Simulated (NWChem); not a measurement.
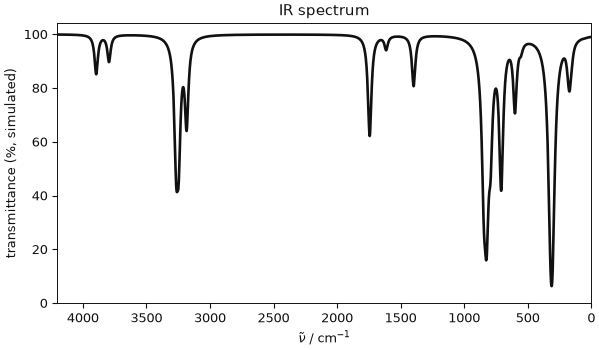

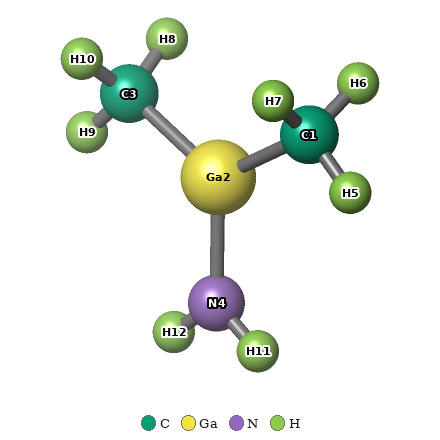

Infrared spectrum of C₂H₈GaN, SMILES [CH3][Ga]([CH3])[NH2], singlet. Unscaled harmonic wavenumbers and double-harmonic intensities, HF/6-31G(d), NWChem, at a geometry relaxed at this level, isolated molecule. Modes within 2 cm⁻¹ of each other count as one line, with their intensities summed. Lorentzian lines of 30 cm⁻¹ full width. Close modes add up in the curve.

Question: Which lines are the most intense?

Answer: 312.3 cm⁻¹ (261.7 km/mol), 825.0 cm⁻¹ (133.8 km/mol) and 709.2 cm⁻¹ (75.4 km/mol).

Question: Which is the highest mode?

Answer: 3895.0 cm⁻¹ (15.0 km/mol).

Question: List the modes.

Answer:
```
       cm⁻¹  km/mol
       42.1     0.0
       49.9     0.1
      156.2     3.7
      171.0    13.9
      181.7     5.4
      312.3   261.7
      421.8     0.0
      552.9     3.0
      600.6    29.5
      702.5     2.3
      709.2    75.4
      731.8     0.0
      793.5    42.8
      825.0   133.8
      843.1    72.8
     1396.2    12.4
     1400.1     7.8
1607.4 (×2)     0.0
     1611.6     1.4
     1614.8     3.7
     1743.5    44.8
     3183.3    27.8
     3185.6     9.9
3247.2 (×2)    52.4
3264.7 (×2)    57.2
     3794.5     9.9
     3895.0    15.0
```

Caveats: double-zeta basis; Hartree-Fock puts harmonic wavenumbers well above measured bands, often by about a tenth and by far more where static correlation matters.

Time and hardware: the NWChem run behind this (12 atoms in its input) needed 4.1 min of wall time on one thread of Intel Xeon Platinum 8581C (Emerald Rapids). Command: `nwchem input.nw > input.out`. The host was shared with other jobs.
